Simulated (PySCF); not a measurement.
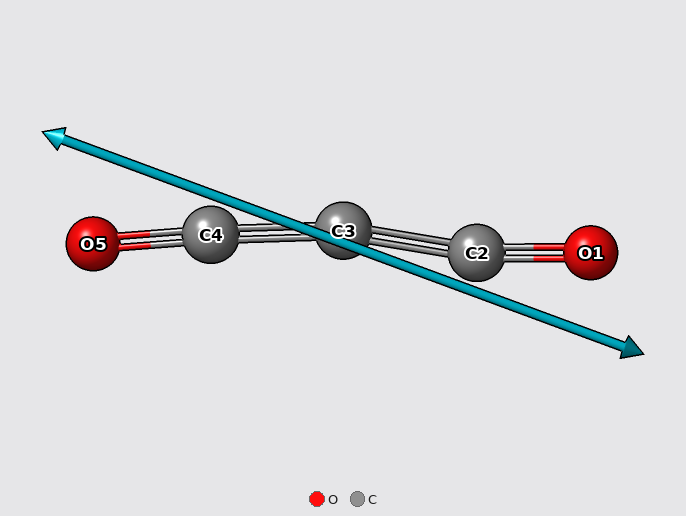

The double arrow shows the direction of the transition dipole to excited singlet state 4 (its length means nothing). Geometry: a frame of a GFN2-xTB molecular-dynamics simulation, not a minimum. Level of theory: TDDFT PBE0/def2-SVPD, vertical, gas phase, core orbitals frozen in the response (PySCF 2.14.0).

Question. Where does the transition lie, and how strong is it?

Answer. 7.29 eV (170 nm), oscillator strength 0.11, mainly HOMO → LUMO+2 (weight 0.69); transition dipole 1.99 D.

The TDDFT PBE0/def2-SVPD run behind this (5 atoms in its input) took 3.4 s (wall time) on one thread of Arm Neoverse V1, with a peak memory of 0.43 GiB. The host was shared with other jobs.
